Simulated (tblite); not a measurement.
# Run report: C6H8OS2Si, geometry relaxation

- system: C6H8OS2Si
- method: GFN2-xTB geometry optimisation, gas phase (tblite 0.8.0)

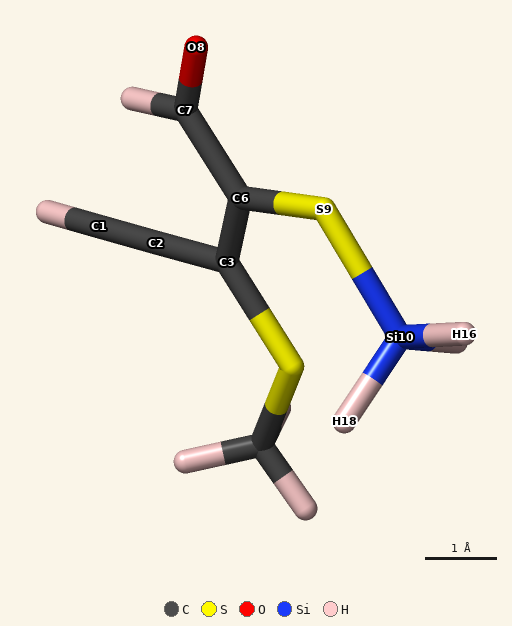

Figure 1. The starting structure (stick view, seen at a tilt; atoms are numbered from 1 in the order of the input).

### Input file
```
{"job": {"kind": "relax", "xc": "GFN2-xTB", "basis": "xTB"}, "charge": 0, "multiplicity": 1}
C     -2.585900     1.796700    -0.218600
C     -1.537500     1.232300    -0.151300
C     -0.239500     0.546800    -0.067700
S     -0.122900    -1.185600     0.218800
C     -1.746200    -1.974600     0.430200
C      0.840500     1.267200    -0.238600
C      0.727200     2.712400    -0.485900
O      1.746400     3.438800    -0.641100
S      2.501700     0.596400    -0.179600
Si     2.575400    -1.495200     0.184200
H     -3.533000     2.295100    -0.292500
H     -1.647800    -3.068800     0.561200
H     -2.289200    -1.854300    -0.540300
H     -2.346000    -1.505700     1.224200
H     -0.255100     3.195400    -0.527100
H      4.013200    -1.853200     0.207800
H      1.899300    -2.207400    -0.931500
H      1.990500    -1.930200     1.436300
```

The first line tells a small driver script what to run in tblite; the rest is the geometry in Å.

Launched with:
```bash
OMP_NUM_THREADS=1 python <driver script> task.json out
```

### Log
```
step      E/eV     max force
  0    -791.39795    4.312
  1    -791.53041    4.924
  2    -791.79357    2.536
  3    -791.83616    1.915
  4    -791.90189    0.660
  5    -791.94233    0.533
  6    -791.98694    0.608
  7    -792.02090    0.404
  8    -792.04216    0.347
  9    -792.06242    0.336
 10    -792.07976    0.343
 11    -792.09738    0.314
 12    -792.11219    0.307
 13    -792.12540    0.310
 14    -792.14046    0.346
 15    -792.15832    0.394
 16    -792.17798    0.393
 17    -792.19719    0.367
 18    -792.21402    0.334
 19    -792.22890    0.305
 20    -792.24179    0.283
 21    -792.25108    0.239
 22    -792.25799    0.186
 23    -792.26400    0.202
 24    -792.26899    0.194
 25    -792.27403    0.197
 26    -792.27949    0.186
 27    -792.28504    0.216
 28    -792.29038    0.184
 29    -792.29514    0.141
 30    -792.29916    0.143
 31    -792.30299    0.130
 32    -792.30671    0.139
 33    -792.30984    0.124
 34    -792.31237    0.132
 35    -792.31455    0.128
 36    -792.31647    0.109
 37    -792.31805    0.095
 38    -792.31912    0.084
 39    -792.31977    0.063
 40    -792.32029    0.064
 41    -792.32086    0.052
 42    -792.32145    0.061
 43    -792.32198    0.053
 44    -792.32243    0.061
 45    -792.32282    0.050
 46    -792.32315    0.041
 47    -792.32338    0.033
 48    -792.32353    0.028
 49    -792.32366    0.030
 50    -792.32384    0.037
 51    -792.32410    0.044
 52    -792.32445    0.059
 53    -792.32488    0.055
 54    -792.32528    0.046
 55    -792.32563    0.050
 56    -792.32599    0.056
 57    -792.32648    0.056
 58    -792.32724    0.063
 59    -792.32824    0.068
 60    -792.32930    0.075
 61    -792.33024    0.070
 62    -792.33104    0.062
 63    -792.33187    0.055
 64    -792.33286    0.065
 65    -792.33402    0.082
 66    -792.33557    0.107
 67    -792.33742    0.182
 68    -792.34098    0.180
 69    -792.34543    0.193
 70    -792.35384    0.199
 71    -792.35668    0.210
 72    -792.36483    0.332
 73    -792.36972    0.172
 74    -792.37293    0.106
 75    -792.37464    0.091
 76    -792.37607    0.091
 77    -792.37723    0.078
 78    -792.37876    0.077
 79    -792.38021    0.070
 80    -792.38198    0.087
 81    -792.38377    0.101
 82    -792.38610    0.119
 83    -792.38913    0.130
 84    -792.39278    0.113
 85    -792.39625    0.126
 86    -792.39845    0.122
 87    -792.39999    0.125
 88    -792.40126    0.090
 89    -792.40253    0.082
 90    -792.40352    0.098
 91    -792.40510    0.088
 92    -792.40626    0.080
 93    -792.40713    0.074
 94    -792.40777    0.068
 95    -792.40852    0.073
 96    -792.40933    0.064
 97    -792.41008    0.073
 98    -792.41076    0.063
 99    -792.41146    0.058
100    -792.41224    0.071
101    -792.41311    0.072
102    -792.41401    0.107
103    -792.41489    0.079
104    -792.41582    0.068
105    -792.41684    0.119
106    -792.41807    0.108
107    -792.41968    0.128
108    -792.42170    0.141
109    -792.42383    0.116
110    -792.42583    0.108
111    -792.42818    0.112
112    -792.42982    0.157
113    -792.43170    0.094
114    -792.43387    0.156
115    -792.43660    0.169
116    -792.43891    0.252
117    -792.43640    0.276
118    -792.44405    0.159
119    -792.44601    0.201
120    -792.44897    0.162
121    -792.45464    0.136
122    -792.45805    0.182
123    -792.46277    0.202
124    -792.43893    0.897
125    -792.46095    0.493
126    -792.47033    0.301
127    -792.47620    0.166
128    -792.48103    0.172
129    -792.48653    0.254
130    -792.49150    0.259
131    -792.49547    0.134
132    -792.49912    0.133
133    -792.50310    0.186
134    -792.50730    0.202
135    -792.51496    0.240
136    -792.52463    0.261
137    -792.52808    0.404
138    -792.54138    0.205
139    -792.54419    0.179
140    -792.54808    0.130
141    -792.55113    0.172
142    -792.55401    0.294
143    -792.56065    0.293
144    -792.56850    0.309
145    -792.57794    0.288
146    -792.58446    0.246
147    -792.58970    0.340
148    -792.59034    0.214
149    -792.59611    0.168
150    -792.59862    0.091
151    -792.60181    0.105
152    -792.60327    0.122
153    -792.60440    0.110
154    -792.60592    0.068
155    -792.60699    0.112
156    -792.60861    0.092
157    -792.61173    0.125
158    -792.61840    0.183
159    -792.62966    0.648
160    -792.64182    1.089
161    -792.66565    0.375
162    -792.67731    1.347
163    -792.70559    0.494
164    -792.73831    0.943
165    -792.76998    0.398
166    -792.78397    0.364
167    -792.78806    0.288
168    -792.78873    0.763
169    -792.80067    0.185
170    -792.80537    0.170
171    -792.81229    0.164
172    -792.82126    0.356
173    -792.82608    0.273
174    -792.83358    0.186
175    -792.84635    0.279
176    -792.85218    0.227
177    -792.85904    0.222
178    -792.86826    0.201
179    -792.87689    0.237
180    -792.88722    0.278
181    -792.89423    0.236
182    -792.90024    0.164
183    -792.90500    0.195
184    -792.90986    0.303
185    -792.91481    0.182
186    -792.92024    0.222
187    -792.92612    0.172
188    -792.93197    0.181
189    -792.93724    0.222
190    -792.94242    0.381
191    -792.94525    0.493
192    -792.95152    0.408
193    -792.95611    0.146
194    -792.96005    0.116
195    -792.96170    0.088
196    -792.96290    0.096
197    -792.96377    0.070
198    -792.96497    0.103
199    -792.96619    0.075
200    -792.96744    0.196
201    -792.96880    0.198
202    -792.97023    0.151
203    -792.97136    0.087
204    -792.97227    0.075
205    -792.97313    0.069
206    -792.97407    0.067
207    -792.97492    0.057
208    -792.97565    0.058
209    -792.97643    0.066
210    -792.97748    0.097
211    -792.97879    0.139
212    -792.97985    0.081
213    -792.98071    0.045
214    -792.98103    0.055
215    -792.98127    0.055
216    -792.98143    0.036
217    -792.98150    0.018
218    -792.98155    0.013
219    -792.98158    0.010
220    -792.98160    0.008
```

### Trajectory as extended XYZ (Å, eV, eV/Å), 6 of the 221 frames kept, from step=0 to step=220
```
18
Properties=species:S:1:pos:R:3:forces:R:3 step=0 energy=-791.39795
C    -2.5859    1.7967   -0.2186   -1.5300   0.6060  -0.0920
C    -1.5375    1.2323   -0.1513    2.0700  -1.5990   0.2380
C    -0.2395    0.5468   -0.0677   -4.2670  -0.5830   0.2070
S    -0.1229   -1.1856    0.2188   -0.7410  -0.0490   0.2280
C    -1.7462   -1.9746    0.4302   -1.3980   0.1830  -1.0210
C     0.8405    1.2672   -0.2386    2.2390   1.3850  -0.3200
C     0.7272    2.7124   -0.4859    3.7580   1.7810  -0.3600
O     1.7464    3.4388   -0.6411   -2.7570  -1.9370   0.3930
S     2.5017    0.5964   -0.1796   -0.0600   1.1390  -0.1220
Si    2.5754   -1.4952    0.1842    0.4290  -1.3090  -0.4130
H    -3.5330    2.2951   -0.2925    0.7410  -0.3640   0.0680
H    -1.6478   -3.0688    0.5612    0.4090   0.8330   0.2430
H    -2.2892   -1.8543   -0.5403    0.2520   0.0490   0.7060
H    -2.3460   -1.5057    1.2242    0.4150  -0.2820  -0.2180
H    -0.2551    3.1954   -0.5271   -0.0890  -0.4210   0.0530
H     4.0132   -1.8532    0.2078   -0.4250   0.4200  -0.0920
H     1.8993   -2.2074   -0.9315    0.6490   0.1230   0.1750
H     1.9905   -1.9302    1.4363    0.3040   0.0270   0.3280
18
Properties=species:S:1:pos:R:3:forces:R:3 step=44 energy=-792.32243
C    -2.6369    1.4953   -0.1804   -0.0060  -0.0250   0.0020
C    -1.5224    1.0466   -0.1052    0.0090   0.0070  -0.0040
C    -0.2661    0.4266    0.0090    0.0120  -0.0050   0.0030
S    -0.2930   -1.2862    0.4247    0.0220   0.0000   0.0140
C    -2.0627   -1.6869    0.3540    0.0120   0.0220  -0.0120
C     0.8828    1.1387   -0.1777   -0.0050   0.0260  -0.0040
C     0.7924    2.5691   -0.4800   -0.0180   0.0150   0.0010
O     1.7279    3.3037   -0.6615    0.0230  -0.0280  -0.0030
S     2.5579    0.6247   -0.0887    0.0250   0.0550   0.0110
Si    2.8574   -1.5017    0.1334    0.0090  -0.0440   0.0100
H    -3.5852    1.9371   -0.2567   -0.0050  -0.0030   0.0010
H    -2.1260   -2.7567    0.5264   -0.0040   0.0130   0.0270
H    -2.4572   -1.4383   -0.6253   -0.0130  -0.0040  -0.0290
H    -2.5907   -1.1386    1.1276   -0.0270  -0.0320   0.0130
H    -0.2493    2.9389   -0.5284   -0.0120   0.0140  -0.0070
H     4.3104   -1.4960    0.0556   -0.0050  -0.0100  -0.0070
H     2.2609   -2.2280   -0.9768   -0.0100   0.0070  -0.0170
H     2.3909   -1.9420    1.4385   -0.0090  -0.0070   0.0030
18
Properties=species:S:1:pos:R:3:forces:R:3 step=88 energy=-792.40126
C    -2.6287    1.4513   -0.3576   -0.0110   0.0190   0.0160
C    -1.5191    1.0635   -0.0982    0.0230  -0.0090  -0.0140
C    -0.2830    0.5239    0.2950    0.0030   0.0300   0.0280
S    -0.3549   -1.0258    1.1294    0.0210  -0.0250  -0.0400
C    -1.9007   -1.7266    0.4731   -0.0140   0.0320   0.0270
C     0.8916    1.1890    0.1048   -0.0300   0.0470  -0.0230
C     0.8966    2.4953   -0.5525   -0.0060  -0.0060  -0.0030
O     1.8809    3.1213   -0.8474    0.0210  -0.0010   0.0150
S     2.4736    0.6345    0.6381   -0.0900   0.0030   0.0000
Si    2.6357   -1.4186   -0.0226    0.0140  -0.0310  -0.0060
H    -3.5701    1.8583   -0.5801    0.0110  -0.0300  -0.0360
H    -1.8941   -2.7726    0.7627   -0.0200   0.0040   0.0170
H    -1.9060   -1.6367   -0.6087   -0.0140  -0.0050   0.0210
H    -2.7580   -1.2174    0.9058    0.0410  -0.0220  -0.0220
H    -0.1197    2.8722   -0.7909    0.0230  -0.0360   0.0250
H     4.0636   -1.4660   -0.2940   -0.0110  -0.0310  -0.0570
H     1.8108   -1.6002   -1.2137    0.0390   0.0530   0.0440
H     2.2728   -2.3389    1.0452   -0.0010   0.0060   0.0080
18
Properties=species:S:1:pos:R:3:forces:R:3 step=132 energy=-792.49912
C    -2.4852    1.2536   -0.9749    0.0500   0.0010   0.0780
C    -1.4939    0.8538   -0.4200   -0.0610   0.0330   0.0180
C    -0.4193    0.2711    0.2712   -0.0040  -0.0100   0.0740
S    -0.6816   -1.2825    1.0317    0.1280   0.0030   0.0350
C    -2.4576   -1.5480    0.7959   -0.0360  -0.0540  -0.0400
C     0.8125    0.8454    0.3813   -0.0040  -0.0200  -0.0340
C     1.1236    2.1347   -0.1930   -0.0020  -0.0220  -0.0200
O     2.2129    2.6551   -0.1964    0.0070   0.0050  -0.0420
S     2.0759    0.0027    1.3032   -0.0380  -0.0320   0.0060
Si    3.0733   -1.0024   -0.3242    0.0300   0.0560  -0.0170
H    -3.3316    1.6598   -1.4459    0.0590  -0.0110  -0.0350
H    -2.6880   -2.4342    1.3757   -0.0590  -0.0570   0.0160
H    -2.6844   -1.7146   -0.2509    0.0090  -0.0120  -0.0670
H    -3.0126   -0.6978    1.1703   -0.0490   0.0740   0.0590
H     0.2378    2.6257   -0.6496    0.0490   0.0210  -0.0100
H     4.1125   -0.1442   -0.8817   -0.0800  -0.0160   0.0360
H     1.9958   -1.2489   -1.2781    0.0610  -0.0580  -0.0500
H     3.6010   -2.2230    0.2737   -0.0580   0.0990  -0.0070
18
Properties=species:S:1:pos:R:3:forces:R:3 step=176 energy=-792.85218
C    -2.4622    1.6551   -0.6162   -0.0260   0.0300  -0.0820
C    -1.6275    0.9357   -0.1334   -0.0020   0.0020   0.1470
C    -0.6921    0.1044    0.4867    0.0470  -0.0570   0.0620
S    -1.2349   -1.2754    1.4081   -0.0810   0.0120  -0.0690
C    -2.9187   -1.4854    0.7331    0.1600   0.0850   0.0360
C     0.6604    0.3086    0.3265    0.0380  -0.1030  -0.0720
C     1.1420    1.3113   -0.5615   -0.1360   0.0180  -0.0730
O     2.2537    1.2894   -1.0682    0.1950   0.0770   0.0130
S     1.8350   -0.7645    1.0236    0.0520  -0.0370   0.0210
Si    3.5682   -0.3919   -0.2838    0.0390   0.2240   0.0040
H    -3.1388    2.2982   -1.0882   -0.1210   0.0480  -0.0260
H    -3.2195   -2.4959    0.9668   -0.0580  -0.1320   0.1050
H    -2.8779   -1.3493   -0.3376   -0.0190  -0.0050  -0.1800
H    -3.5981   -0.7683    1.1732   -0.0640   0.0680   0.1040
H     0.4386    2.1166   -0.8200   -0.0180  -0.0410  -0.0360
H     4.2383    0.8594    0.0732   -0.0380  -0.1840  -0.0100
H     3.2095   -0.9016   -1.6008    0.0490   0.0590   0.0150
H     4.4152   -1.4401    0.3069   -0.0190  -0.0650   0.0410
18
Properties=species:S:1:pos:R:3:forces:R:3 step=220 energy=-792.98160
C    -2.5092    1.6098   -0.5913   -0.0010   0.0010  -0.0010
C    -1.6479    0.8261   -0.2816    0.0010  -0.0010   0.0000
C    -0.7043   -0.1306    0.1016   -0.0040   0.0020  -0.0030
S    -1.2465   -1.6238    0.8175    0.0050   0.0000   0.0060
C    -3.0522   -1.4017    0.8325    0.0020   0.0000  -0.0020
C     0.6541    0.0551   -0.0660   -0.0010  -0.0030  -0.0010
C     1.1801    1.2397   -0.6472    0.0020  -0.0050  -0.0020
O     2.3772    1.4444   -0.8160   -0.0030   0.0000   0.0040
S     1.7891   -1.1652    0.4278    0.0020  -0.0020  -0.0010
Si    3.7101   -0.2361   -0.1142   -0.0030  -0.0020   0.0020
H    -3.2306    2.3168   -0.8746    0.0000  -0.0010   0.0020
H    -3.4602   -2.3132    1.2573   -0.0010   0.0010   0.0010
H    -3.4147   -1.2638   -0.1811   -0.0040   0.0010   0.0000
H    -3.3145   -0.5488    1.4505    0.0020   0.0000  -0.0050
H     0.4463    1.9981   -0.9552    0.0030   0.0020   0.0020
H     4.0217    0.8385    0.8136    0.0030   0.0050   0.0000
H     3.8871   -0.2568   -1.5569    0.0000  -0.0010   0.0010
H     4.5056   -1.3820    0.3716   -0.0040   0.0020  -0.0040
```

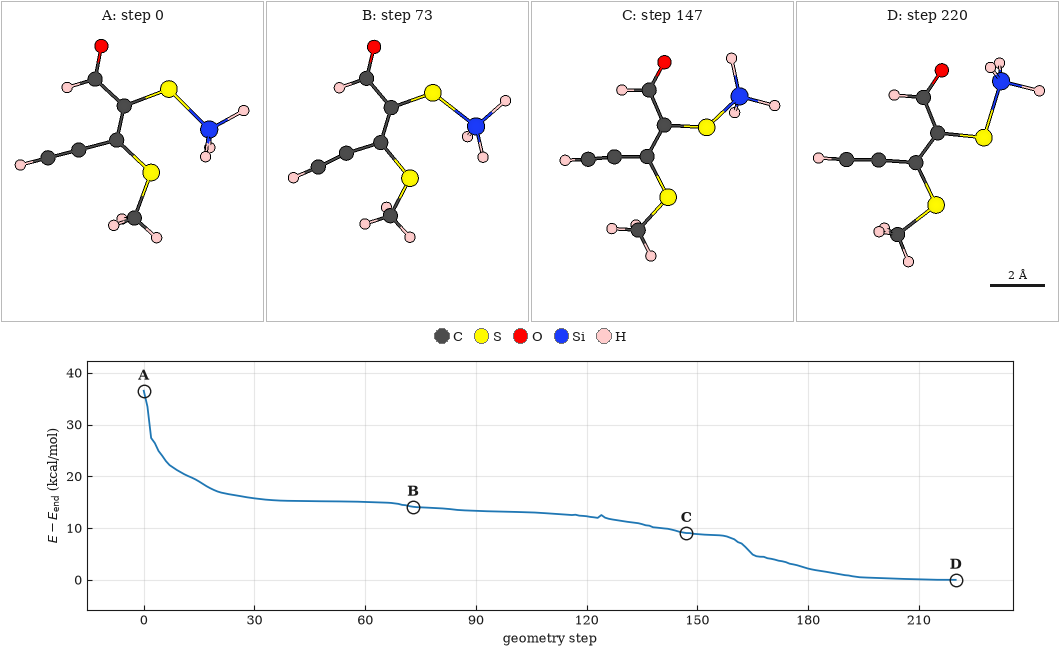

Figure 2. Frames of the relaxation (ball-and-stick view, seen at a tilt) above the curves, on which the letters mark them (steps are counted from 0).

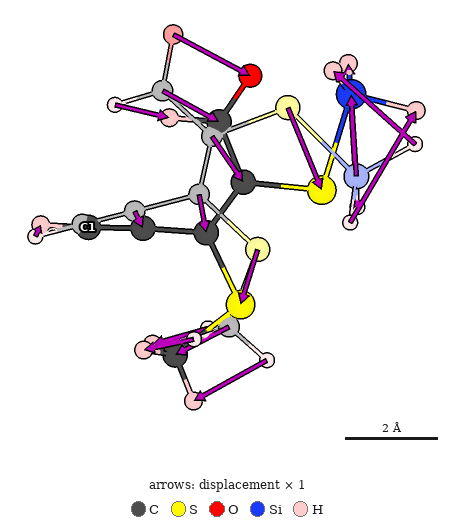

Figure 3. Start (faint) and end (solid) with the displacements as pink arrows, at true length (ball-and-stick view, seen at a tilt). The two geometries are laid on each other by the best rigid fit. The largest move after the best rigid fit is that of H17, 3.15 Å. Largest moves by element: H 3.15 Å, S 1.95 Å, O 1.92 Å, Si 1.80 Å, C 1.41 Å. Distances before and after: S9–Si10 2.124 → 2.202 Å, C2–C3 1.470 → 1.397 Å, C3–C6 1.309 → 1.381 Å, C6–S9 1.792 → 1.738 Å. Among the angles that change: S9–Si10–H18 115.4° → 93.5°, H16–Si10–H17 109.7° → 128.2°, C6–S9–Si10 114.0° → 101.7°. The energy falls by 36.5 kcal/mol in 220 geometry steps. The largest force component goes from 4.3 to 0.006 eV/Å. (Atoms are counted from 1 in the order of the input.)

### Key numbers

| quantity | value |
| --- | --- |
| outcome | converged |
| total energy | −792.9816 eV |
| hardware | 1 CPU thread, shared host |
| wall time | 2.4 s |
| peak memory | 0.18 GiB |

Hardware used: one thread of Arm Neoverse V2. The machine was shared with other jobs.
